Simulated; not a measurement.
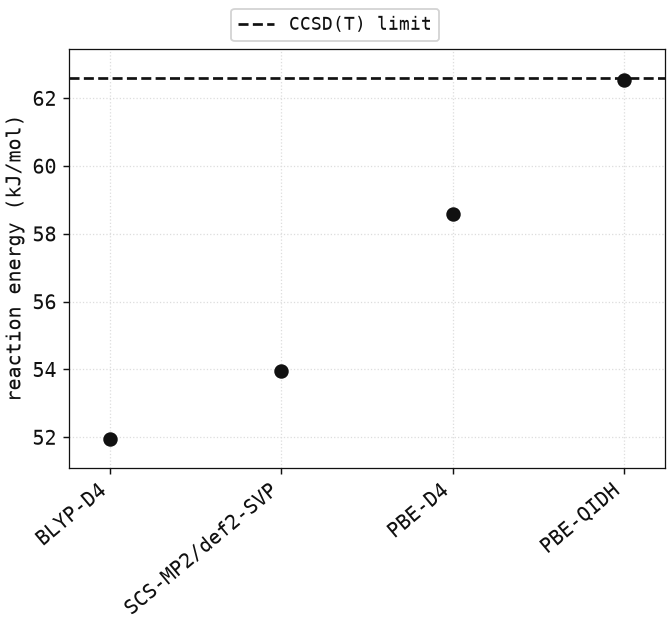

Electronic reaction energy of C₂H₆S (CCS) + SiNH₅O₂ (N[SiH](O)O) → CH₇NO₂Si (CO[SiH](N)O) + CH₄S (CS) (SMILES in brackets) at several levels (functionals in def2-TZVPP unless a basis is named), isolated molecules at PBE0-D4 triple-zeta geometries, minima by their frequencies, no zero-point or thermal terms. The line is frozen-core CCSD(T) at the basis limit (MP2 extrapolated from triple and quadruple zeta, plus CCSD(T) less MP2 in a smaller set). PBE-QIDH holds a correlation term that converges slowly with the basis, so part of the distance to the limit is basis error. No dispersion term is added to PBE-QIDH. The distance of SCS-MP2/def2-SVP to the limit includes basis error.

What range do the values span, the line included?

From 51.9 kJ/mol (BLYP-D4) to 62.6 kJ/mol (CCSD(T) limit).

Which level comes closest to the line (CCSD(T) limit), and which misses most?

Closest PBE-QIDH (62.5 kJ/mol), against 62.6 kJ/mol; farthest BLYP-D4 (51.9 kJ/mol).

Note: one conformer of each flexible molecule.
